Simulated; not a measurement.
## Geometry relaxation of AlH3ClF

- system: AlH3ClF
- method: RKS PBE0-D4/6-31G*

The input holds or restrains some coordinates. It belongs to a series of runs on one base structure; here: pulled along the bonds that form and break, towards end B. Figures and captions count atoms from 1; the log counts them from 0 in places.

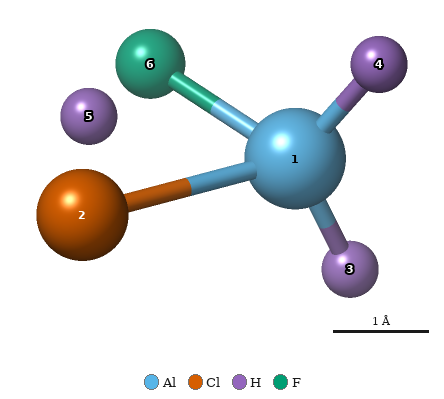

Figure 1. The structure as given in the input (ball-and-stick view, seen at an oblique angle; atoms are numbered from 1 in the order of the input). Sticks mark near contacts.

## The input
```yaml
crystal:
  periodic: [false, false, false]
  atoms:
    - { symbol: Al, position_ang: [-0.7147, -0.0193, -0.239] }
    - { symbol: Cl, position_ang: [1.5768, 1.153, -0.6139] }
    - { symbol: H, position_ang: [-1.0742, -1.0021, -1.3539] }
    - { symbol: H, position_ang: [-1.7656, 0.839, 0.4664] }
    - { symbol: H, position_ang: [1.3502, -0.0947, 0.5932] }
    - { symbol: F, position_ang: [0.6275, -0.8758, 1.1472] }
basis:
  gaussian: { orbitals: "6-31G*" }
hamiltonian:
  xc: pbe0
  dispersion: d4
relax:
  f_tol: 0.15
  max_steps: 25
  restrain:
    - { distance: [0, 5], at: 1.78, k: 30.0 }
    - { distance: [4, 1], at: 1.33, k: 30.0 }
    - { distance: [0, 1], at: 3.53, k: 30.0 }
    - { distance: [4, 5], at: 2.18, k: 30.0 }
```

Launch command:
```bash
dft run input.yaml --threads 1 --pin off --max-ram 2048MiB --backend cpu --events-out ev --progress --plain --runs-dir out
```

## The program's output
```
The last accepted step is kept in [file] (removed where the run ends without a failure and the disk answers)
Engine: dft, x86_64-unknown-linux-gnu
Functional definition: PBE0
  parameter a = 0.25
  parameter kappa = 0.804
  parameter beta = 0.06672455060314922
  exchange = (1 - a)*pbe_x(kappa = kappa, mu = beta*pi^2/3) + a*exact_x
  correlation = pbe_c(beta = beta)
592 factors; integrals over basis functions are off by at most 4.7e-4 eV
mean field evaluation 1: about -21873.9426 eV, gradient 2.6e1 eV
mean field evaluation 2: about -21872.9441 eV, gradient 3.9e1 eV
mean field evaluation 4: about -21875.2517 eV, gradient 1.2e0 eV
mean field evaluation 8: about -21875.2658 eV, gradient 6.7e-3 eV
mean field -21875.26583059 eV, -803.9011916865 hartree, gradient 3.6e-5 eV, S^2 0.000000; 0 other end points of the search recorded, 0 dependent functions left out
the calculation of the forces begins
reference -21875.26586243 eV, -803.9011928564 hartree; 21, 21 occupied and 38, 38 virtual orbitals, 592 factors
relax step   1: F+E_penalty+E_count = -21875.34099444 eV  Δ(F+E_penalty+E_count) = +0.000e0 eV  max|allowed force component| = 2.337e0 eV/Å  E_restraint = 31.65645908 eV  max|allowed force component, restraints' pulls added| = 2.717e1 eV/Å  Δτ_max = 0.0000 Å  (23 SCF iters, accepted)
  distance Al 0 - F 5 = 2.1111 Å
  distance H 4 - Cl 1 = 1.7508 Å
  distance Al 0 - Cl 1 = 2.6011 Å
  distance H 4 - F 5 = 1.1997 Å
these checks for a lower state are left out or cut short: starts, cluster_reference, orbital_swaps, neighbouring_geometries, increment
592 factors; integrals over basis functions are off by at most 6.2e-4 eV
mean field evaluation 16: about -21874.9044 eV, gradient 5.5e-3 eV
mean field -21874.91256219 eV, -803.8882093121 hartree, gradient 6.4e-5 eV, S^2 0.000000; 0 other end points of the search recorded, 0 dependent functions left out
the calculation of the forces begins
reference -21874.91259524 eV, -803.8882105268 hartree; 21, 21 occupied and 38, 38 virtual orbitals, 592 factors
relax step   2: F+E_penalty+E_count = -21874.98628831 eV  Δ(F+E_penalty+E_count) = +3.547e-1 eV  max|allowed force component| = 2.744e0 eV/Å  E_restraint = 14.67823582 eV  max|allowed force component, restraints' pulls added| = 1.959e1 eV/Å  Δτ_max = 0.1949 Å  (29 SCF iters, accepted)
  distance Al 0 - F 5 = 2.0070 Å
  distance H 4 - Cl 1 = 1.5853 Å
  distance Al 0 - Cl 1 = 2.9121 Å
  distance H 4 - F 5 = 1.4871 Å
these checks for a lower state are left out or cut short: starts, cluster_reference, orbital_swaps, neighbouring_geometries, increment
592 factors; integrals over basis functions are off by at most 5.8e-4 eV
mean field -21875.29560564 eV, -803.9022858994 hartree, gradient 6.2e-5 eV, S^2 0.000000; 0 other end points of the search recorded, 0 dependent functions left out
the calculation of the forces begins
reference -21875.29563925 eV, -803.9022871345 hartree; 21, 21 occupied and 38, 38 virtual orbitals, 592 factors
relax step   3: F+E_penalty+E_count = -21875.36758201 eV  Δ(F+E_penalty+E_count) = -3.813e-1 eV  max|allowed force component| = 2.562e0 eV/Å  E_restraint = 4.87124637 eV  max|allowed force component, restraints' pulls added| = 1.134e1 eV/Å  Δτ_max = 0.1949 Å  (29 SCF iters, accepted)
  distance Al 0 - F 5 = 1.8979 Å
  distance H 4 - Cl 1 = 1.4274 Å
  distance Al 0 - Cl 1 = 3.1281 Å
  distance H 4 - F 5 = 1.8060 Å
these checks for a lower state are left out or cut short: starts, cluster_reference, orbital_swaps, neighbouring_geometries, increment
592 factors; integrals over basis functions are off by at most 5.8e-4 eV
mean field evaluation 32: about -21875.7660 eV, gradient 5.9e-6 eV
mean field -21875.76597759 eV, -803.9195717497 hartree, gradient 5.9e-6 eV, S^2 0.000000; 0 other end points of the search recorded, 0 dependent functions left out
the calculation of the forces begins
reference -21875.76601114 eV, -803.9195729825 hartree; 21, 21 occupied and 38, 38 virtual orbitals, 592 factors
relax step   4: F+E_penalty+E_count = -21875.83535103 eV  Δ(F+E_penalty+E_count) = -4.678e-1 eV  max|allowed force component| = 1.575e0 eV/Å  E_restraint = 0.33298129 eV  max|allowed force component, restraints' pulls added| = 3.244e0 eV/Å  Δτ_max = 0.1946 Å  (27 SCF iters, accepted)
  distance Al 0 - F 5 = 1.7537 Å
  distance H 4 - Cl 1 = 1.3066 Å
  distance Al 0 - Cl 1 = 3.4009 Å
  distance H 4 - F 5 = 2.1144 Å
these checks for a lower state are left out or cut short: starts, cluster_reference, orbital_swaps, neighbouring_geometries, increment
592 factors; integrals over basis functions are off by at most 5.9e-4 eV
mean field -21875.81955997 eV, -803.9215408658 hartree, gradient 1.2e-5 eV, S^2 0.000000; 0 other end points of the search recorded, 0 dependent functions left out
the calculation of the forces begins
reference -21875.81959340 eV, -803.9215420943 hartree; 21, 21 occupied and 38, 38 virtual orbitals, 592 factors
relax step   5: F+E_penalty+E_count = -21875.88715096 eV  Δ(F+E_penalty+E_count) = -5.180e-2 eV  max|allowed force component| = 1.152e0 eV/Å  E_restraint = 0.05112027 eV  max|allowed force component, restraints' pulls added| = 5.502e-1 eV/Å  Δτ_max = 0.1947 Å  (26 SCF iters, accepted)
  distance Al 0 - F 5 = 1.7319 Å
  distance H 4 - Cl 1 = 1.3087 Å
  distance Al 0 - Cl 1 = 3.5159 Å
  distance H 4 - F 5 = 2.2011 Å
these checks for a lower state are left out or cut short: starts, cluster_reference, orbital_swaps, neighbouring_geometries, increment
592 factors; integrals over basis functions are off by at most 5.9e-4 eV
mean field -21875.81035653 eV, -803.9212026455 hartree, gradient 7.9e-5 eV, S^2 0.000000; 0 other end points of the search recorded, 0 dependent functions left out
the calculation of the forces begins
reference -21875.81039019 eV, -803.9212038825 hartree; 21, 21 occupied and 38, 38 virtual orbitals, 592 factors
relax step   6: F+E_penalty+E_count = -21875.87729071 eV  Δ(F+E_penalty+E_count) = +9.860e-3 eV  max|allowed force component| = 1.138e0 eV/Å  E_restraint = 0.04355365 eV  max|allowed force component, restraints' pulls added| = 3.733e-1 eV/Å  Δτ_max = 0.0981 Å  (23 SCF iters, rejected (line search))
  distance Al 0 - F 5 = 1.7310 Å
  distance H 4 - Cl 1 = 1.3091 Å
  distance Al 0 - Cl 1 = 3.5220 Å
  distance H 4 - F 5 = 2.1821 Å
these checks for a lower state are left out or cut short: starts, cluster_reference, orbital_swaps, neighbouring_geometries, increment
592 factors; integrals over basis functions are off by at most 6.0e-4 eV
mean field -21875.83278241 eV, -803.9220267814 hartree, gradient 8.4e-5 eV, S^2 0.000000; 0 other end points of the search recorded, 0 dependent functions left out
the calculation of the forces begins
reference -21875.83281589 eV, -803.9220280118 hartree; 21, 21 occupied and 38, 38 virtual orbitals, 592 factors
relax step   7: F+E_penalty+E_count = -21875.90026274 eV  Δ(F+E_penalty+E_count) = -1.311e-2 eV  max|allowed force component| = 1.215e0 eV/Å  E_restraint = 0.04201581 eV  max|allowed force component, restraints' pulls added| = 1.959e-1 eV/Å  Δτ_max = 0.0477 Å  (23 SCF iters, accepted)
  distance Al 0 - F 5 = 1.7323 Å
  distance H 4 - Cl 1 = 1.3100 Å
  distance Al 0 - Cl 1 = 3.5186 Å
  distance H 4 - F 5 = 2.1790 Å
these checks for a lower state are left out or cut short: starts, cluster_reference, orbital_swaps, neighbouring_geometries, increment
592 factors; integrals over basis functions are off by at most 6.0e-4 eV
mean field -21875.83577156 eV, -803.9221366309 hartree, gradient 7.9e-5 eV, S^2 0.000000; 0 other end points of the search recorded, 0 dependent functions left out
the calculation of the forces begins
reference -21875.83580503 eV, -803.9221378606 hartree; 21, 21 occupied and 38, 38 virtual orbitals, 592 factors
relax step   8: F+E_penalty+E_count = -21875.90309998 eV  Δ(F+E_penalty+E_count) = -2.837e-3 eV  max|allowed force component| = 1.167e0 eV/Å  E_restraint = 0.04233670 eV  max|allowed force component, restraints' pulls added| = 6.872e-3 eV/Å  Δτ_max = 0.0305 Å  (23 SCF iters, accepted)
  distance Al 0 - F 5 = 1.7312 Å
  distance H 4 - Cl 1 = 1.3097 Å
  distance Al 0 - Cl 1 = 3.5261 Å
  distance H 4 - F 5 = 2.1757 Å
592 factors; integrals over basis functions are off by at most 6.0e-4 eV
mean field evaluation 64: about -21875.8358 eV, gradient 5.6e-3 eV
```

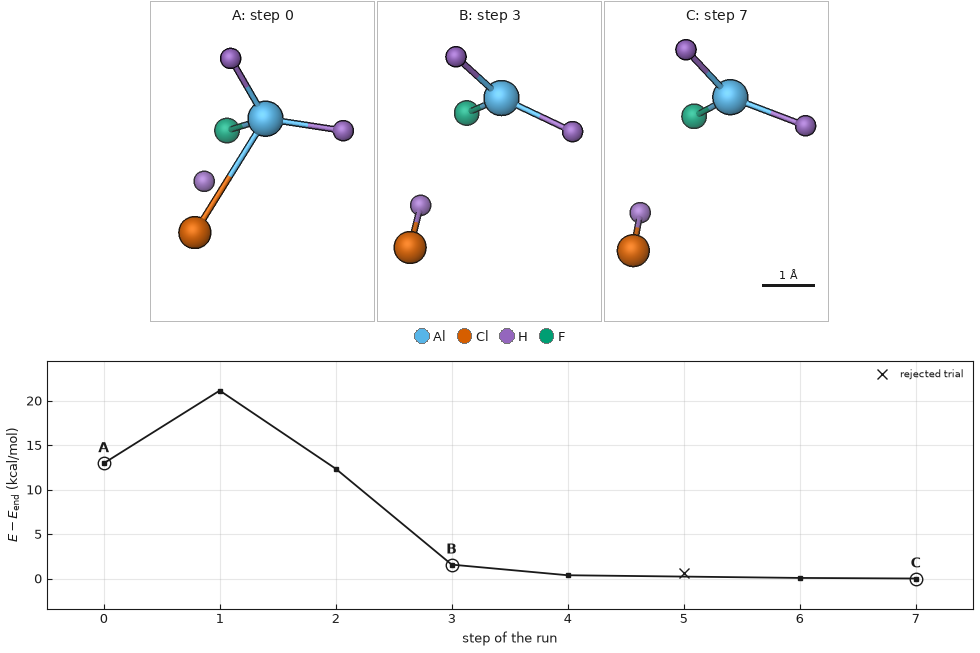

Figure 2. Frames of the restrained relaxation (ball-and-stick view, seen at a tilt) above the curves, on which the letters mark them (the first geometry is step 0 here and step 1 in the log).

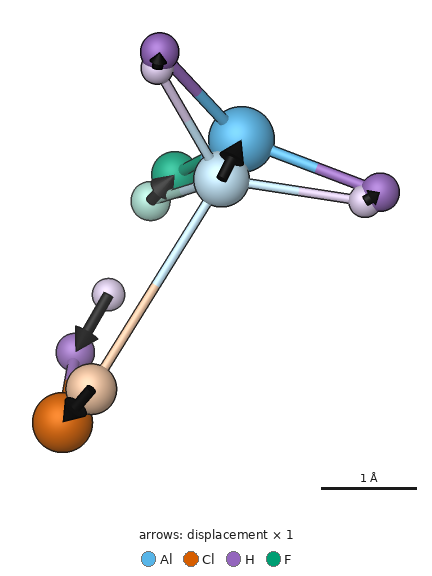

Figure 3. Start (faint) and end (solid) with the displacements as black arrows, at true length (ball-and-stick view, seen at a tilt). The two geometries are laid on each other by the best rigid fit. Over 7 geometry steps the energy falls by 13.0 kcal/mol. The largest force component goes from 2.3 to 1.2 eV/Å. The line search rejected the trial step at point 5 (counted from 0) and went back. H5 moves most after the best rigid fit: 0.71 Å. By element the largest moves are H 0.71 Å, Cl 0.53 Å, Al 0.50 Å, F 0.45 Å. Distances before and after: Al1–Cl2 2.601 → 3.526 Å, Cl2–H5 1.751 → 1.310 Å, Al1–F6 2.111 → 1.731 Å, Al1–H3 1.529 → 1.582 Å. New bonds form: Cl2–H5 (1.75 → 1.31 Å). Among the angles that change: H3–Al1–H4 122.4° → 127.7°, H4–Al1–F6 111.2° → 116.1°, H3–Al1–F6 111.6° → 116.1°. (Atoms are counted from 1 in the order of the input.)

```
mean field -21875.83577156 eV, -803.9221366309 hartree, gradient 7.9e-5 eV, S^2 0.000000; 1 other end points of the search recorded, 0 dependent functions left out
the calculation of the forces begins
reference -21875.83580503 eV, -803.9221378606 hartree; 21, 21 occupied and 38, 38 virtual orbitals, 592 factors
Total energy: -21875.90313344 eV, -803.9246121341 hartree
Atom 0 at    -1.047431    -0.344688    -0.029585 Å, force     1.167424    -0.414909     0.860261 eV/Å
Atom 1 at     2.066509     1.236857    -0.515091 Å, force    -0.160851    -0.478397     0.434533 eV/Å
Atom 2 at    -1.220654    -1.129777    -1.391593 Å, force    -0.001918    -0.002132     0.000283 eV/Å
Atom 3 at    -1.945905     0.830090     0.530860 Å, force    -0.001251     0.000237     0.001275 eV/Å
Atom 4 at     1.926646     0.304286     0.393857 Å, force    -0.033965     0.359301    -0.381926 eV/Å
Atom 5 at     0.220835    -0.896667     1.011553 Å, force    -0.969440     0.535901    -0.914426 eV/Å
Dipole moment:    -0.270580    -0.111532     0.014372 e Å
```

## Trajectory as extended XYZ (Å, eV, eV/Å), 8 frames, from step=1 to step=8
```
6
Properties=species:S:1:pos:R:3:forces:R:3 step=1 energy=-21875.34099
Al   -0.7147   -0.0193   -0.2390    2.2503  -0.1045   0.9224
Cl    1.5768    1.1530   -0.6139   -1.4510  -1.2696   0.7974
H    -1.0742   -1.0021   -1.3539    0.1356  -0.5524  -0.5891
H    -1.7656    0.8390    0.4664   -0.2708   0.5838   0.5126
H     1.3502   -0.0947    0.5932   -0.9291  -0.9710   0.6934
F     0.6275   -0.8758    1.1472    0.2650   2.3137  -2.3366
6
Properties=species:S:1:pos:R:3:forces:R:3 step=2 energy=-21874.98629
Al   -0.8229   -0.1407   -0.1537    2.7439  -0.9538   1.9189
Cl    1.7381    1.1781   -0.5807   -1.2064  -1.9929   1.6246
H    -1.0760   -1.0142   -1.3643    0.0423  -0.6014  -0.8296
H    -1.7755    0.8481    0.4766   -0.5017   0.8077   0.5320
H     1.4336    0.0417    0.4818   -0.0990   0.7549  -0.7989
F     0.5027   -0.9129    1.1403   -0.9792   1.9855  -2.4470
6
Properties=species:S:1:pos:R:3:forces:R:3 step=3 energy=-21875.36758
Al   -0.8939   -0.2393   -0.0786    2.5618  -1.3631   2.2516
Cl    1.8435    1.1959   -0.5607   -0.8560  -1.8267   1.5765
H    -1.0753   -1.0199   -1.3738    0.0162  -0.4716  -0.7476
H    -1.7809    0.8577    0.4818   -0.4690   0.7501   0.4133
H     1.5438    0.1716    0.3871    0.4112   1.3076  -1.1926
F     0.3627   -0.9658    1.1442   -1.6642   1.6037  -2.3013
6
Properties=species:S:1:pos:R:3:forces:R:3 step=4 energy=-21875.83535
Al   -0.9881   -0.3633    0.0127    1.5754  -0.5658   1.1099
Cl    1.9644    1.2281   -0.5499   -0.2704  -0.4117   0.3283
H    -1.0752   -1.0314   -1.3911   -0.0505  -0.2827  -0.2577
H    -1.7926    0.8757    0.4917   -0.2707   0.2621   0.2381
H     1.6797    0.2902    0.3142    0.1556   0.2035  -0.1512
F     0.2118   -0.9993    1.1223   -1.1395   0.7946  -1.2675
6
Properties=species:S:1:pos:R:3:forces:R:3 step=5 energy=-21875.88715
Al   -1.0468   -0.3658   -0.0080    1.1516  -0.2288   0.7448
Cl    2.0351    1.2416   -0.5369   -0.1908  -0.4771   0.4264
H    -1.1508   -1.1139   -1.4138   -0.0705   0.0657   0.2013
H    -1.8975    0.8745    0.5402    0.0701  -0.2569  -0.0891
H     1.8664    0.3095    0.3661    0.0130   0.3301  -0.3383
F     0.1936   -0.9457    1.0525   -0.9733   0.5670  -0.9451
6
Properties=species:S:1:pos:R:3:forces:R:3 step=6 energy=-21875.87729 accepted=F
Al   -1.0176   -0.2990   -0.0640    0.8684  -0.7736   1.1381
Cl    2.1144    1.2497   -0.5073   -0.2448  -0.4844   0.4025
H    -1.2266   -1.1604   -1.3725    0.0515   0.1229  -0.1141
H    -1.9596    0.8084    0.5585    0.0587   0.1202  -0.1127
H     1.8944    0.3057    0.3726    0.0324   0.3237  -0.3122
F     0.1951   -0.9043    1.0128   -0.7663   0.6911  -1.0016
6
Properties=species:S:1:pos:R:3:forces:R:3 step=7 energy=-21875.90026
Al   -1.0479   -0.3478   -0.0258    1.2149  -0.3917   0.8795
Cl    2.0538    1.2375   -0.5228   -0.1750  -0.4891   0.4406
H    -1.1909   -1.1253   -1.3964   -0.0406   0.0092   0.0135
H    -1.9266    0.8432    0.5377   -0.0142  -0.0397  -0.0277
H     1.9017    0.3034    0.3831   -0.0179   0.3590  -0.3752
F     0.2098   -0.9109    1.0241   -0.9671   0.5523  -0.9307
6
Properties=species:S:1:pos:R:3:forces:R:3 step=8 energy=-21875.90310
Al   -1.0474   -0.3447   -0.0296    1.1674  -0.4149   0.8603
Cl    2.0665    1.2369   -0.5151   -0.1609  -0.4784   0.4345
H    -1.2207   -1.1298   -1.3916   -0.0019  -0.0021   0.0003
H    -1.9459    0.8301    0.5309   -0.0013   0.0002   0.0013
H     1.9266    0.3043    0.3939   -0.0340   0.3593  -0.3819
F     0.2208   -0.8967    1.0116   -0.9694   0.5359  -0.9144
```

## Results in brief

- outcome: converged under the restraints of the input
- total energy: −21875.9031 eV
- mean-field energy: −21875.8358 eV
- largest force (length of the vector) at the end, held atoms and coordinates included: 1.508 eV/Å
- hardware: 1 thread of Intel Xeon @ 2.50GHz (Skylake/Cascade Lake), 64 GiB of memory available, shared host
- wall time: 20 s
- peak memory: 0.19 GiB
